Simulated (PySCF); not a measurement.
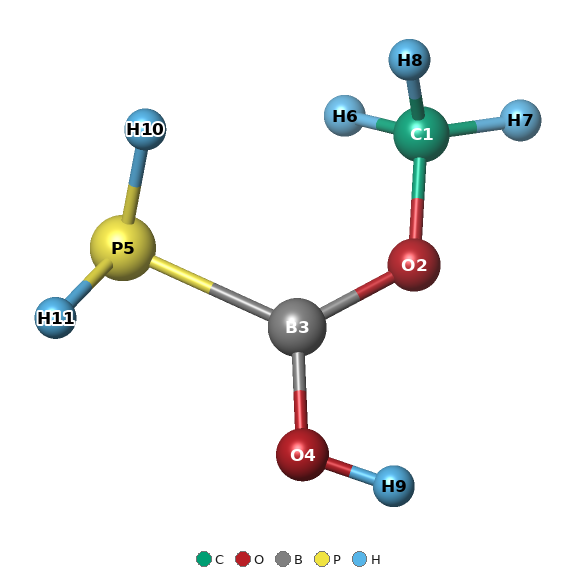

Computed geometry: PBE0-D3(BJ)/def2-SVP optimisation. No frequency run is at hand to confirm it as a minimum. Electric field gradients from the ground-state density, PBE0/aug-cc-pVDZ (PySCF 2.14.0), non-relativistic apart from any core potentials.

Give the largest field-gradient component, the quadrupole coupling constant and the asymmetry for 17O at O2 (Q = −25.6 mb), 11B at B3 (Q = 40.59 mb), 17O at O4 (Q = −25.6 mb), 2H at H6 (Q = 2.86 mb), 2H at H7 (Q = 2.86 mb).

```csv
atom,V_zz (a.u.),e²qQ/h (MHz),η
O2,1.434,−8.62,0.16
B3,0.279,2.66,0.16
O4,1.245,−7.49,0.22
H6,0.282,0.189,0.09
H7,0.290,0.195,0.08
```

Time and hardware: the PBE0/aug-cc-pVDZ NMR shielding run behind this (11 atoms in its input) took 14 s of wall time on one thread of Arm Neoverse V2, with a peak memory of 0.87 GiB. The host was shared with other jobs.
